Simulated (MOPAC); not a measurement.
**AM1 run of C2H3F3S (2,2,2-trifluoroethanethiol)**

Aim: the vertical ionisation energy of C2H3F3S (2,2,2-trifluoroethanethiol) at AM1, from 2 runs. 

The results are computed with MOPAC 23.2.5.

5 further runs of the same task are left out: 5 set aside as unsound or not needed.

## Step 1: The structure to begin with

The species is C2H3F3S (9 atoms), meant as a singlet with charge 0. SMILES: `FC(F)(F)CS`. The shape was relaxed beforehand at AM1. This is a higher conformer, about 12 kJ/mol above the lowest found by a separate search.

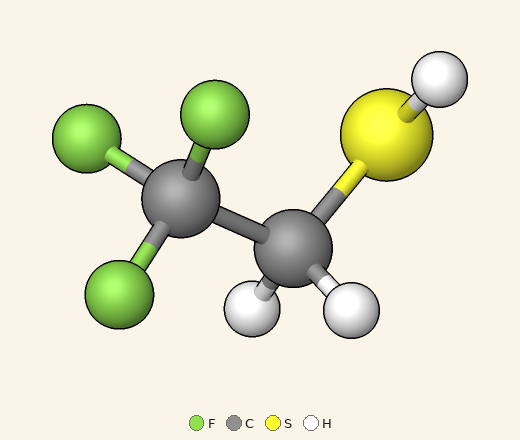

The structure, seen from a chosen angle (fluorine green, carbon grey, sulfur yellow, hydrogen white).

## Step 2: Vibrational wavenumbers at AM1

Input file run.mop:

```
FORCE THERMO(298,398,100) AM1 AUX(PRECISION=9) THREADS=1
job C2H3F3S

F      0.323708 +1    -1.914804 +1     0.543528 +1
C      0.557778 +1    -0.824762 +1    -0.251855 +1
F      1.847493 +1    -0.447559 +1     0.027303 +1
F      0.620974 +1    -1.337156 +1    -1.525401 +1
C     -0.485439 +1     0.316624 +1    -0.128374 +1
S     -0.585779 +1     1.137070 +1     1.412363 +1
H     -1.497286 +1    -0.137243 +1    -0.292148 +1
H     -0.278045 +1     1.029466 +1    -0.964181 +1
H      0.593140 +1     1.738094 +1     1.424377 +1
```

The run is started by

```console
$ mopac run.mop
```

run.out, cut to the lines that bear on the results:

```text
MOPAC v23.2.5
AM1 CALCULATION RESULTS
[...]
           Empirical Formula: C2 H3 F3 S  =     9 atoms
      MOLECULAR POINT GROUP   :   C1
[...]
 DIPOLE           X         Y         Z       TOTAL
 POINT-CHG.     1.043    -1.401    -1.999     2.655
 HYBRID         0.711     0.655     1.212     1.550
 SUM            1.754    -0.746    -0.787     2.062
          GRADIENT NORM =   0.13117
[...]
          ZERO POINT ENERGY      32.198 KCAL/MOL
[...]
 FREQUENCY            60.06         C 5 -- S 6         +27.8% (886.0%)      0.0%
[...]
 FREQUENCY           181.81         C 2 -- C 5         +20.6% (163.7%)      1.3%
[...]
 FREQUENCY          1513.70         F 1 -- C 2         +31.5% ( 88.3%)     89.5%
[...]
 FREQUENCY          2022.40         S 6 -- H 9         +99.9% (100.0%)     99.9%
[...]
 FREQUENCY          3028.52         C 5 -- H 7         +55.1% ( 76.8%)     98.0%
[...]
 FREQUENCY          3094.88         C 5 -- H 8         +56.4% ( 73.9%)     97.9%
[...]
   TEMP. (K)   PARTITION FUNCTION   H.O.F.    ENTHALPY  HEAT CAPACITY ENTROPY
                                   KCAL/MOL   CAL/MOLE    CAL/K/MOL  CAL/K/MOL
 298.00  VIB.     0.2307D+02                  2280.7244    15.4246    13.8905
         ROT.     0.2265D+06                   888.2803     2.9808    27.4838
         INT.     0.5225D+07                  3169.0047    18.4054    41.3743
         TRA.     0.1209D+28                  1480.4672     4.9680    40.1608
         TOT.                     -161.143    4649.4719    23.3734    81.5351
 298.00  VIB.     0.2307D+02                  2280.7244    15.4246    13.8905
         ROT.     0.2265D+06                   888.2803     2.9808    27.4838
[...]
           FORCE CONSTANT IN CARTESIAN COORDINATES (Millidynes/A)
    ATOM   CHEMICAL       X               Y               Z
   NUMBER   SYMBOL  FORCE CONSTANT  FORCE CONSTANT  FORCE CONSTANT
      1       F        9.650102        0.893568        0.964692
      2       C       11.356211       11.069110       10.287731
      3       F        1.476442        9.006319        0.968282
      4       F        1.444086        1.822282        8.205027
      5       C        7.796187        7.381547        6.339234
      6       S        1.204410        2.497273        3.679151
      7       H        1.330630        4.523990        0.759451
      8       H        5.025600        0.663615        0.973223
      9       H        0.640112        1.779037        0.443811
[...]
 * JOB ENDED NORMALLY *
[...]
```

Run time: 0.16 s. Hardware: 1 thread of Arm Neoverse N1, shared host.

## Step 3: The doublet cation: the energy at AM1

Input file job.mop:

```
AM1 DISP UHF CHARGE=1 1SCF THREADS=1 AUX(PRECISION=6)
C2H3F3S, AM1

F      0.323708 1    -1.914804 1     0.543528 1
C      0.557778 1    -0.824762 1    -0.251855 1
F      1.847493 1    -0.447559 1     0.027303 1
F      0.620974 1    -1.337156 1    -1.525401 1
C     -0.485439 1     0.316624 1    -0.128374 1
S     -0.585779 1     1.137070 1     1.412363 1
H     -1.497286 1    -0.137243 1    -0.292148 1
H     -0.278045 1     1.029466 1    -0.964181 1
H      0.593140 1     1.738094 1     1.424377 1
```

The run is started by

```console
$ mopac job.mop
```

job.out, cut to the lines that bear on the results:

```text
MOPAC v23.2.5
AM1 CALCULATION RESULTS
[...]
           Empirical Formula: C2 H3 F3 S  =     9 atoms
      MOLECULAR POINT GROUP   :   C1
[...]
     SCF FIELD WAS ACHIEVED
[...]
                              SUM =         55.01240 KCAL/MOL = FINAL HEAT OF FORMATION
          TOTAL ENERGY            =      -1938.97512 EV
          ELECTRONIC ENERGY       =      -5520.59609 EV
          CORE-CORE REPULSION     =       3581.62097 EV
          COSMO AREA              =        122.97 SQUARE ANGSTROMS
          COSMO VOLUME            =        113.16 CUBIC ANGSTROMS
          IONIZATION POTENTIAL    =         17.895783 EV
          ALPHA SOMO LUMO (EV)    =        -17.896 -7.080
          BETA  SOMO LUMO (EV)    =        -17.930 -9.104
          NO. OF ALPHA ELECTRONS  =         19
          NO. OF BETA  ELECTRONS  =         18
          MOLECULAR WEIGHT        =        116.1009         POINT GROUP:  C1
[...]
              NET ATOMIC CHARGES AND DIPOLE CONTRIBUTIONS
  ATOM NO.   TYPE          CHARGE      No. of ELECS.   s-Pop       p-Pop
    1          F          -0.120681        7.1207     1.92690     5.19378
    2          C           0.448948        3.5511     1.17703     2.37402
    3          F          -0.135111        7.1351     1.92742     5.20769
    4          F          -0.101477        7.1015     1.92859     5.17289
    5          C          -0.552176        4.5522     1.27579     3.27639
    6          S           1.006198        4.9938     1.86990     3.12390
    7          H           0.223565        0.7764     0.77643
    8          H           0.228845        0.7712     0.77115
    9          H           0.001887        0.9981     0.99811
 DIPOLE           X         Y         Z       TOTAL
 POINT-CHG.    -5.342     7.472     4.732    10.333
 HYBRID         0.964     0.057    -1.039     1.418
 SUM           -4.379     7.529     3.694     9.460
[...]
                    (S**2)  =    0.775009
[...]
 * JOB ENDED NORMALLY *
[...]
```

Wall time 0.04 s (1 thread of Arm Neoverse N1, shared host).

## Step 4: Outcome

At AM1:

```
                                          quantity            value
                     run 2, AM1: heat of formation  -161.1 kcal/mol
            run 2, AM1: lowest harmonic wavenumber          60 cm⁻¹
           run 2, AM1: highest harmonic wavenumber        3095 cm⁻¹
                     run 2, AM1: zero-point energy     134.7 kJ/mol
                      doublet cation: total energy     -71.25602 Eh
        doublet cation: HOMO energy (over α and β)        -17.90 eV
        doublet cation: LUMO energy (over α and β)         -9.10 eV
                 doublet cation: heat of formation    55.0 kcal/mol
                              doublet cation: ⟨S²⟩            0.775
vertical ionisation energy (to the doublet cation)         9.373 eV
```

In words: Removing an electron at fixed nuclei costs 9.37 eV (216 kcal/mol). All 21 modes (run 2, AM1) are real, so the shape is a minimum at this level.
